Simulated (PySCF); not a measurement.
**C₂H₂N₃Si, doublet, SMILES `N#C[SiH]([NH])C#N`: what the electrons do**

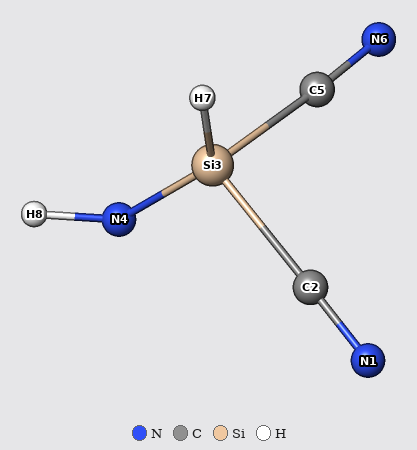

The molecule, with its atoms numbered as below. No frequency check shows the geometry to be a minimum.

Coordinates in Å:

```
N1       2.2623    1.2618   -0.2503
C2       1.3942    0.5657   -0.0031
Si3      0.0000   -0.6133    0.4958
N4       0.0026   -1.7680   -0.6844
C5      -1.3958    0.5631   -0.0033
N6      -2.2652    1.2574   -0.2507
H7       0.0017   -0.6778    1.9557
H8       0.0100   -2.7664   -0.5605
```

Part 1: Bonding charge

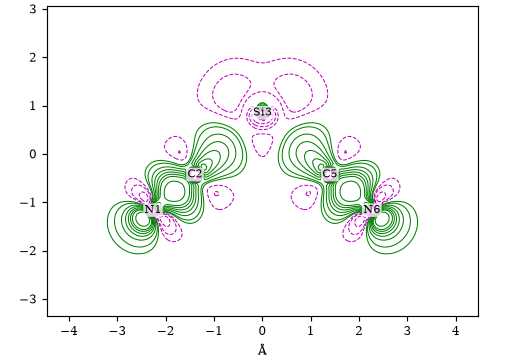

Deformation density (molecule less spherical, spin-averaged free atoms) in the plane of N1, C2, Si3, C5 and N6; contours at ±0.05 to ±0.8 e/Å³; solid green lines: gain, dashed magenta lines: loss.

PySCF calculation, B3LYP/6-31G*, gas phase; geometry: GFN2-xTB. The stability of the open-shell solution wasn't checked. GFN2-xTB doesn't know the spin state, so this open-shell geometry is rough.

Q: Describe the bonding that the map shows.

A: C5–N6 and N1–C2: +0.88 e/Å³ at the bond critical point (bond length 1.14 Å, Mayer order 2.8). Si3–C5 and C2–Si3: +0.09 e/Å³ at the bond critical point (bond length 1.89 Å, Mayer order 0.9); up to 0.6 Å beside the axis the gain reaches +0.41 e/Å³. In all, 2.1 electrons gather in the regions of gain relative to the promolecule. A small or negative value marks a very polar bond, one between electron-rich atoms, whose free-atom densities already overlap strongly, a long bond to a heavier atom, or a closed-shell contact such as a hydrogen bond.

Q: Where do the Hirshfeld charges lie?

A: The highest Hirshfeld charge is on Si3 (+0.48 e), the lowest on N1 and N6 (−0.18 e).

```csv
atom,charge (e)
N1,−0.18
C2,−0.03
Si3,+0.48
N4,−0.17
C5,−0.03
N6,−0.18
H7,−0.04
H8,+0.15
```

Part 2: Local ionisation energy

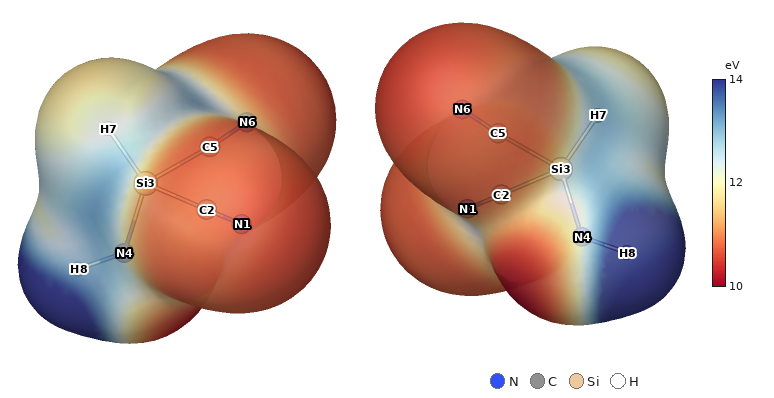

Average local ionisation energy on the surface of electron density 0.001 a.u. (back view left, front view right).

Q: Locate the minima of the map.

A: The lowest value is 10.0 eV, 1.9 Å from N4. Further minima include 10.5 eV, 1.8 Å from N1, and at like points elsewhere; 10.7 eV, off the C5–N6 bond (2.0 Å from its atoms). For comparison, the highest occupied orbital lies at −9.2 eV.

Part 3: Spin density

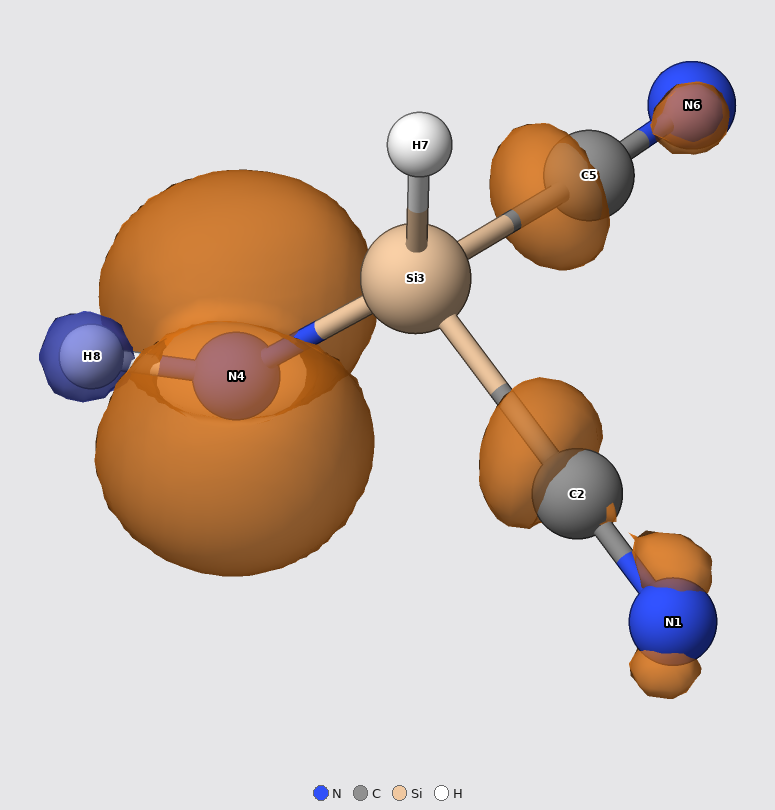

Spin density ρα − ρβ at ±0.02 e/Å³ (orange: excess α, blue: excess β).

Q: Give the atomic spin populations that go with this picture.

A: Hirshfeld spin populations: N4 +0.80 and Si3 +0.08. ⟨S²⟩ = 0.75, as for a pure state. The picture also shows regions of β spin from spin polarisation; the Hirshfeld sums, whose atoms overlap, net them against the α spin of neighbours.

Part 4: In an electric field

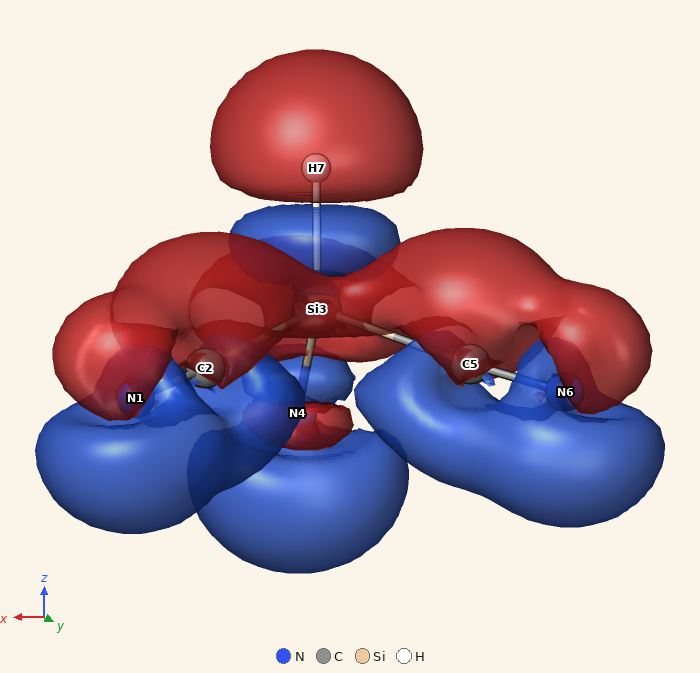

Change of the electron density in a uniform field of 0.26 V/Å, surfaces at ±0.001 e/Å³ (blue: gain, red: loss).

Method: B3LYP/6-31+G*; geometry: GFN2-xTB; program: PySCF. The basis has diffuse s and p functions alone, which still leaves polarisabilities too small, most of all across bonds. The stability of the open-shell solution wasn't checked. GFN2-xTB doesn't know the spin state, so this open-shell geometry is rough.

Q: Along which Cartesian direction does the field point?

A: Along +z: electrons gather on the −z side, against the field.

Q: How large is the response?

A: The induced dipole is 0.60 D (along the field); α along this axis, from the fields in both directions, is 47 bohr³ (7.0 Å³).

Q: Which atoms gain and lose the most charge?

A: Electrons gather most on N4 (Hirshfeld charge changes by −0.011 e) and leave H7 most (+0.013 e); 0.058 electrons are displaced in all.

Time and hardware: of two timed runs behind this (inputs of 8 atoms), the shorter took 19 s of wall time and the longer 60 s, on one thread of Arm Neoverse V2. The hosts were shared with other jobs.
